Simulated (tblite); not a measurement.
## Geometry relaxation of C₄H₁₃NOSi₂ (part 1 of 4)

The run: geometry relaxation of C₄H₁₃NOSi₂. Method and program: GFN2-xTB geometry optimisation, gas phase (tblite 0.8.0).

It belongs to a series of runs on one base structure; here: H on C replaced by N=CH2.

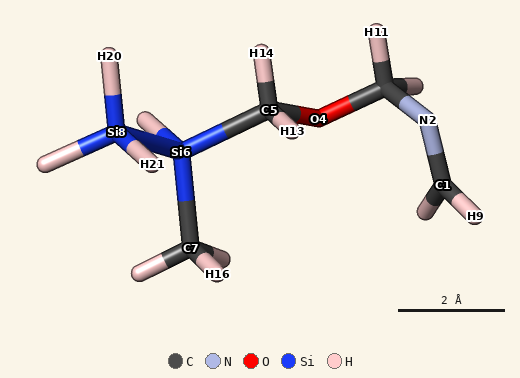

Fig. 1: The structure as given in the input (stick view, seen at a tilt; atoms are numbered from 1 in the order of the input). Bond lengths as drawn: C–H 1.09 to 1.11 Å, C–N 1.30 to 1.45 Å, C–O 1.43 to 1.44 Å, C–Si 1.85 to 1.88 Å, H–Si 1.48 to 1.49 Å and Si–Si 2.31 Å.

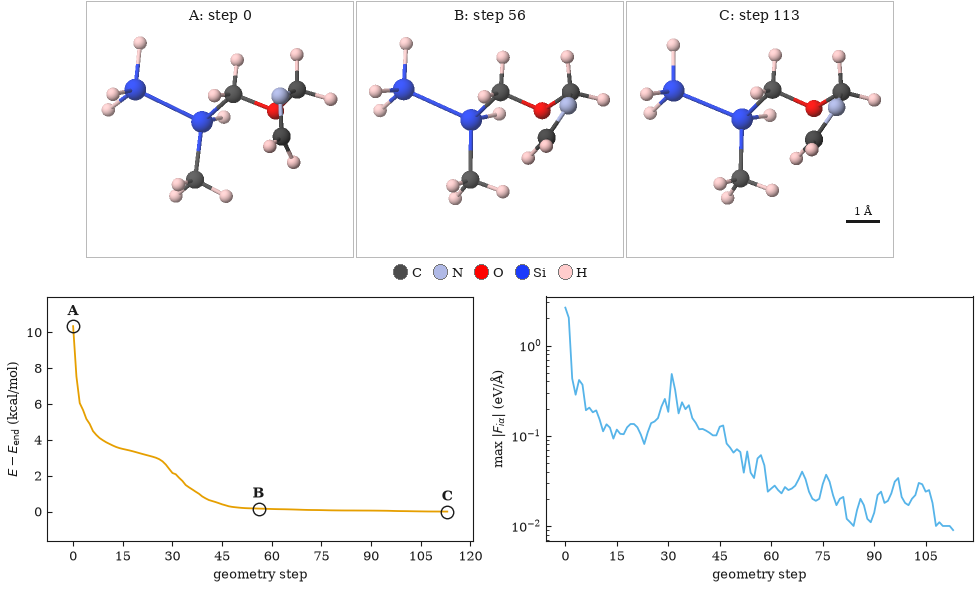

Fig. 2: Frames of the relaxation (ball-and-stick view, seen at a tilt) above the curves, on which the letters mark them (steps are counted from 0).

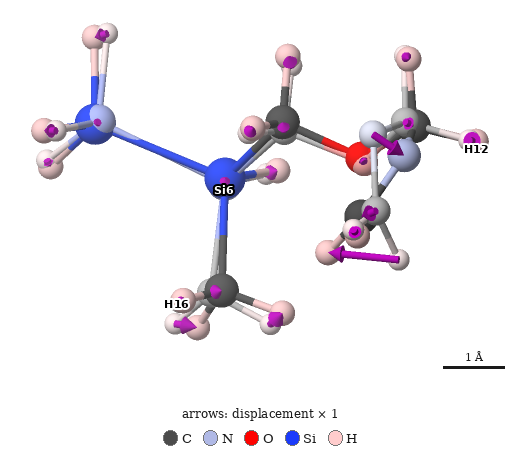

Fig. 3: Start (faint) and end (solid) with the displacements as pink arrows, at true length (ball-and-stick view, seen at a tilt). The two geometries are laid on each other by the best rigid fit. After 113 geometry steps the energy has fallen by 10.3 kcal/mol. Largest force component: 2.6 eV/Å at the start, 0.009 eV/Å at the end. The largest move after the best rigid fit is that of H10, 1.21 Å. By element the largest moves are H 1.21 Å, N 0.64 Å, C 0.35 Å, Si 0.15 Å, O 0.11 Å. Among the contacts that change: Si6–C7 1.853 → 1.906 Å, C1–N2 1.302 → 1.252 Å, C5–Si6 1.879 → 1.916 Å, Si8–H19 1.493 → 1.465 Å. Among the angles that change: C1–N2–C3 111.6° → 121.8°, O4–C5–Si6 115.3° → 105.2°, C5–Si6–H15 110.5° → 104.9°. (Atoms are counted from 1 in the order of the input.)

The input that produced these results follows, with the program's output.

## The input
```
{"job": {"kind": "relax", "xc": "GFN2-xTB", "basis": "xTB"}, "charge": 0, "multiplicity": 1}
C      3.253800     0.817100     0.562100
N      2.677400     1.574400    -0.326500
C      2.165500     0.796200    -1.442800
O      1.169900    -0.179000    -1.145400
C     -0.078900     0.406400    -0.743600
Si    -1.425100    -0.818400    -0.275000
C     -0.874700    -1.896100     1.128000
Si    -3.247800     0.422800     0.402300
H      3.688600     1.269300     1.467500
H      3.317800    -0.279400     0.480500
H      1.744900     1.493800    -2.190700
H      2.978900     0.279600    -1.948100
H      0.091700     1.073900     0.113000
H     -0.440800     1.015000    -1.589000
H     -1.792400    -1.657400    -1.440100
H     -0.604300    -1.304700     2.022000
H     -1.665600    -2.591300     1.431800
H     -0.002700    -2.499100     0.847600
H     -4.372000    -0.479800     0.791900
H     -3.699400     1.308800    -0.699000
H     -2.893600     1.264900     1.573700
```

The first line tells a small driver script what to run in tblite; the rest is the geometry in Å.

Launched with:
```bash
OMP_NUM_THREADS=1 python <driver script> task.json out
```

## What the program printed
```
step      E/eV     max force
  0    -695.49847    3.457
  1    -695.62008    2.923
  2    -695.68460    0.438
  3    -695.70132    0.301
  4    -695.72280    0.435
  5    -695.73491    0.391
  6    -695.75226    0.265
  7    -695.76158    0.228
  8    -695.76915    0.209
  9    -695.77455    0.195
 10    -695.77939    0.153
 11    -695.78341    0.160
 12    -695.78731    0.159
 13    -695.79079    0.147
 14    -695.79347    0.101
 15    -695.79550    0.121
 16    -695.79727    0.109
 17    -695.79909    0.116
 18    -695.80112    0.128
 19    -695.80333    0.149
 20    -695.80559    0.164
 21    -695.80783    0.148
 22    -695.80999    0.106
 23    -695.81211    0.098
 24    -695.81428    0.121
 25    -695.81679    0.150
 26    -695.82026    0.158
 27    -695.82552    0.174
 28    -695.83336    0.237
 29    -695.84364    0.281
 30    -695.85369    0.185
 31    -695.85675    0.508
 32    -695.86532    0.393
 33    -695.87280    0.214
 34    -695.88280    0.280
 35    -695.88842    0.252
 36    -695.89355    0.300
 37    -695.89888    0.203
 38    -695.90392    0.194
 39    -695.91042    0.148
 40    -695.91504    0.124
 41    -695.91909    0.131
 42    -695.92153    0.115
 43    -695.92396    0.103
 44    -695.92666    0.124
 45    -695.92952    0.135
 46    -695.93180    0.151
 47    -695.93420    0.121
 48    -695.93566    0.103
 49    -695.93660    0.090
 50    -695.93744    0.074
 51    -695.93818    0.079
 52    -695.93872    0.051
 53    -695.93904    0.067
 54    -695.93928    0.047
 55    -695.93950    0.045
 56    -695.93978    0.063
 57    -695.94001    0.065
 58    -695.94028    0.050
 59    -695.94054    0.031
 60    -695.94081    0.031
 61    -695.94104    0.034
 62    -695.94121    0.030
 63    -695.94133    0.025
 64    -695.94147    0.027
 65    -695.94166    0.028
 66    -695.94188    0.032
 67    -695.94212    0.032
 68    -695.94238    0.039
 69    -695.94265    0.042
 70    -695.94291    0.035
 71    -695.94310    0.027
 72    -695.94322    0.022
 73    -695.94330    0.020
 74    -695.94339    0.021
 75    -695.94353    0.032
 76    -695.94371    0.043
 77    -695.94390    0.036
 78    -695.94405    0.024
 79    -695.94415    0.020
 80    -695.94423    0.027
 81    -695.94431    0.028
 82    -695.94437    0.016
 83    -695.94440    0.012
 84    -695.94442    0.012
 85    -695.94445    0.018
 86    -695.94450    0.023
 87    -695.94454    0.018
 88    -695.94458    0.013
 89    -695.94461    0.013
 90    -695.94466    0.017
 91    -695.94473    0.026
 92    -695.94482    0.026
 93    -695.94491    0.021
 94    -695.94500    0.026
 95    -695.94512    0.032
 96    -695.94532    0.037
 97    -695.94556    0.040
 98    -695.94575    0.030
 99    -695.94587    0.022
100    -695.94595    0.019
101    -695.94605    0.023
102    -695.94619    0.033
103    -695.94634    0.040
104    -695.94646    0.037
105    -695.94657    0.026
106    -695.94669    0.027
107    -695.94679    0.020
108    -695.94685    0.016
109    -695.94688    0.014
110    -695.94691    0.013
111    -695.94695    0.012
112    -695.94698    0.011
113    -695.94700    0.010
```

## Trajectory as extended XYZ (Å, eV, eV/Å), 39 of the 114 frames kept, from step=0 to step=113
```
21
Properties=species:S:1:pos:R:3:forces:R:3 step=0 energy=-695.49847
C     3.2538    0.8171    0.5621   -0.9170   1.7430  -1.0280
N     2.6774    1.5744   -0.3265    1.2740  -2.6320   1.8440
C     2.1655    0.7962   -1.4428   -0.9460   0.2370  -0.5380
O     1.1699   -0.1790   -1.1454    0.2410   0.4730   0.4070
C    -0.0789    0.4064   -0.7436    0.8430   0.3620  -0.4960
Si   -1.4251   -0.8184   -0.2750   -0.8130  -0.0630  -0.7110
C    -0.8747   -1.8961    1.1280    0.5270  -0.7410   1.0660
Si   -3.2478    0.4228    0.4023   -0.2570   0.0750   0.0560
H     3.6886    1.2693    1.4675   -0.3480  -0.1380  -0.6410
H     3.3178   -0.2794    0.4805   -0.0580   0.4260  -0.0350
H     1.7449    1.4938   -2.1907   -0.0220   0.1810   0.2270
H     2.9789    0.2796   -1.9481    0.1760  -0.3440   0.0590
H     0.0917    1.0739    0.1130    0.0690   0.1020  -0.1540
H    -0.4408    1.0150   -1.5890    0.0440   0.1310   0.1930
H    -1.7924   -1.6574   -1.4401    0.2050   0.0240   0.0500
H    -0.6043   -1.3047    2.0220   -0.0770  -0.3070  -0.4270
H    -1.6656   -2.5913    1.4318    0.2220   0.1730  -0.0680
H    -0.0027   -2.4991    0.8476   -0.1820   0.1400   0.1860
H    -4.3720   -0.4798    0.7919    0.3060   0.4150  -0.1000
H    -3.6994    1.3088   -0.6990   -0.0390  -0.1360   0.3590
H    -2.8936    1.2649    1.5737   -0.2490  -0.1230  -0.2470
21
Properties=species:S:1:pos:R:3:forces:R:3 step=3 energy=-695.70132
C     3.2479    0.8243    0.5644   -0.1940   0.0350  -0.1890
N     2.6876    1.5278   -0.3142    0.0690  -0.2850   0.0700
C     2.1490    0.7948   -1.4548    0.0390  -0.0160  -0.0900
O     1.1793   -0.1653   -1.1328    0.0350  -0.0500   0.1020
C    -0.0596    0.4147   -0.7546   -0.0500   0.0270   0.0110
Si   -1.4433   -0.8219   -0.2895    0.0480  -0.0230   0.0130
C    -0.8644   -1.9122    1.1472   -0.0160  -0.0060  -0.1180
Si   -3.2555    0.4259    0.4038    0.0200   0.0200  -0.0230
H     3.6776    1.2704    1.4483   -0.0820   0.1800  -0.0720
H     3.3167   -0.2619    0.4822    0.0450  -0.1110   0.0950
H     1.7412    1.5080   -2.1836   -0.0530   0.2480   0.1480
H     2.9790    0.2689   -1.9444   -0.0670  -0.1800  -0.0090
H     0.0947    1.0792    0.1066    0.0520   0.1250  -0.0920
H    -0.4383    1.0237   -1.5852    0.0880   0.1910  -0.0090
H    -1.7847   -1.6598   -1.4427    0.1270  -0.1090  -0.1360
H    -0.6042   -1.3124    2.0142    0.0570  -0.0460   0.0290
H    -1.6606   -2.5900    1.4328    0.0190  -0.0970   0.0880
H    -0.0028   -2.4988    0.8546    0.1180  -0.0960   0.1080
H    -4.3622   -0.4640    0.7887    0.0350   0.1970  -0.0100
H    -3.7025    1.3048   -0.6854   -0.1140   0.0110   0.1680
H    -2.9040    1.2607    1.5646   -0.1770  -0.0140  -0.0850
21
Properties=species:S:1:pos:R:3:forces:R:3 step=6 energy=-695.75226
C     3.2341    0.8081    0.5630    0.1250  -0.0110   0.1190
N     2.6868    1.4965   -0.3259    0.0440   0.1810  -0.0410
C     2.1474    0.7869   -1.4682   -0.0910  -0.0140   0.0720
O     1.1808   -0.1662   -1.1178   -0.1920   0.0140  -0.1820
C    -0.0600    0.4247   -0.7572   -0.0160   0.0980   0.0100
Si   -1.4395   -0.8281   -0.2975    0.1290  -0.0540  -0.0780
C    -0.8599   -1.9231    1.1411    0.0770  -0.0690   0.0850
Si   -3.2485    0.4269    0.3975    0.1130  -0.0650  -0.0670
H     3.6570    1.3011    1.4277   -0.0890   0.0060  -0.0330
H     3.3250   -0.2776    0.5022    0.0140  -0.1080   0.1190
H     1.7330    1.5493   -2.1546    0.0630  -0.1920   0.0790
H     2.9656    0.2357   -1.9499   -0.1100  -0.0020  -0.1660
H     0.1040    1.1030    0.0907   -0.0070   0.0520   0.0490
H    -0.4200    1.0560   -1.5849    0.0710  -0.0280  -0.0140
H    -1.7574   -1.6769   -1.4639    0.1410   0.0240   0.0240
H    -0.5957   -1.3245    2.0124   -0.0060  -0.0190  -0.0580
H    -1.6521   -2.6042    1.4462    0.0810  -0.0060  -0.0270
H     0.0135   -2.5136    0.8755   -0.0320  -0.0190   0.0140
H    -4.3596   -0.4291    0.7881   -0.1580  -0.0470   0.0500
H    -3.7264    1.3104   -0.6566   -0.1270   0.1410  -0.0700
H    -2.9371    1.2615    1.5524   -0.0300   0.1170   0.1180
21
Properties=species:S:1:pos:R:3:forces:R:3 step=9 energy=-695.77455
C     3.2349    0.8007    0.5649    0.0370  -0.0300   0.0030
N     2.6945    1.4895   -0.3307    0.0390  -0.1910   0.0140
C     2.1415    0.7792   -1.4668    0.0260  -0.0560   0.0020
O     1.1631   -0.1656   -1.1291    0.0070   0.0270  -0.0290
C    -0.0636    0.4399   -0.7565    0.0020   0.0410  -0.0020
Si   -1.4226   -0.8364   -0.3058   -0.0030   0.0260   0.0690
C    -0.8507   -1.9334    1.1422    0.0310   0.0160  -0.0310
Si   -3.2377    0.4233    0.3888   -0.1410   0.0640   0.0360
H     3.6396    1.3187    1.4191    0.0350  -0.0310   0.1060
H     3.3297   -0.2935    0.5266   -0.0440   0.1580   0.0830
H     1.7336    1.5512   -2.1350   -0.0310  -0.0710  -0.1150
H     2.9440    0.2200   -1.9703   -0.0990   0.0560  -0.0660
H     0.1080    1.1208    0.0885   -0.0050  -0.0060   0.0520
H    -0.4052    1.0715   -1.5880   -0.0800   0.0260  -0.0390
H    -1.7263   -1.6840   -1.4737    0.1300   0.0090  -0.0040
H    -0.5908   -1.3308    2.0080    0.0190   0.0430   0.0290
H    -1.6401   -2.6136    1.4502    0.0100  -0.0180  -0.0390
H     0.0213   -2.5255    0.8870    0.0490  -0.0540  -0.0330
H    -4.3728   -0.4147    0.7921    0.0260   0.0140  -0.0210
H    -3.7516    1.3268   -0.6471   -0.0040  -0.0050   0.0300
H    -2.9578    1.2726    1.5561   -0.0030  -0.0170  -0.0460
21
Properties=species:S:1:pos:R:3:forces:R:3 step=12 energy=-695.78731
C     3.2429    0.7961    0.5726   -0.0680   0.0550   0.0230
N     2.7038    1.4683   -0.3347    0.0040   0.0580  -0.0350
C     2.1376    0.7694   -1.4677   -0.0200   0.0100  -0.0960
O     1.1497   -0.1638   -1.1398   -0.0080  -0.0460   0.1020
C    -0.0670    0.4549   -0.7566   -0.0490  -0.0270  -0.0020
Si   -1.4144   -0.8352   -0.3024   -0.0990   0.0930   0.0380
C    -0.8391   -1.9385    1.1414    0.0180   0.0190  -0.0120
Si   -3.2473    0.4282    0.3872    0.0000   0.0000  -0.0030
H     3.6343    1.3235    1.4284    0.0580  -0.0080   0.0420
H     3.3272   -0.2902    0.5547    0.0040  -0.1340   0.0850
H     1.7308    1.5397   -2.1387   -0.0350   0.0490  -0.0460
H     2.9207    0.2162   -1.9954    0.0870  -0.0820  -0.0500
H     0.1096    1.1301    0.0942    0.0100  -0.0180  -0.0440
H    -0.4083    1.0831   -1.5933   -0.0810   0.0320   0.0610
H    -1.6874   -1.6852   -1.4782    0.0980   0.0320   0.0250
H    -0.5854   -1.3300    2.0073    0.0320  -0.0340  -0.0060
H    -1.6300   -2.6203    1.4458    0.0190   0.0220  -0.0310
H     0.0311   -2.5382    0.8889    0.0150   0.0350  -0.0170
H    -4.3804   -0.4070    0.7923   -0.0070  -0.0250  -0.0120
H    -3.7679    1.3376   -0.6396    0.0100  -0.0150   0.0060
H    -2.9695    1.2785    1.5539    0.0120  -0.0160  -0.0310
21
Properties=species:S:1:pos:R:3:forces:R:3 step=15 energy=-695.79550
C     3.2398    0.7946    0.5800   -0.0390  -0.0540  -0.0090
N     2.7115    1.4568   -0.3424    0.0300   0.0200  -0.0340
C     2.1343    0.7616   -1.4783    0.0120  -0.0080   0.0300
O     1.1408   -0.1651   -1.1359   -0.0040   0.0360  -0.0220
C    -0.0742    0.4622   -0.7563    0.0100  -0.0070   0.0290
Si   -1.4199   -0.8251   -0.2951    0.0280  -0.0290  -0.0130
C    -0.8295   -1.9387    1.1383   -0.0150   0.0290  -0.0060
Si   -3.2561    0.4316    0.3863    0.0110  -0.0350  -0.0090
H     3.6370    1.3250    1.4375   -0.0260  -0.0170  -0.1170
H     3.3241   -0.2973    0.5858   -0.0500   0.0150   0.0430
H     1.7243    1.5371   -2.1471    0.0170  -0.0240   0.0480
H     2.9127    0.2046   -2.0171   -0.0090  -0.0280   0.0430
H     0.1117    1.1348    0.0928   -0.0050   0.0230  -0.0110
H    -0.4211    1.0949   -1.5888   -0.0170  -0.0190   0.0620
H    -1.6471   -1.6812   -1.4774    0.0360   0.0450   0.0370
H    -0.5768   -1.3339    2.0070    0.0340  -0.0400   0.0040
H    -1.6206   -2.6222    1.4387    0.0120   0.0210  -0.0130
H     0.0402   -2.5415    0.8869   -0.0130   0.0910  -0.0470
H    -4.3860   -0.4050    0.7906   -0.0330  -0.0480  -0.0020
H    -3.7781    1.3432   -0.6338   -0.0050   0.0090  -0.0430
H    -2.9759    1.2806    1.5486    0.0240   0.0190   0.0310
```

The GFN2-xTB geometry optimisation behind this (21 atoms in its input) took 1.8 s of wall time on one thread of Arm Neoverse N1, with a peak memory of 0.18 GiB. The host was shared with other jobs, which can slow a run.
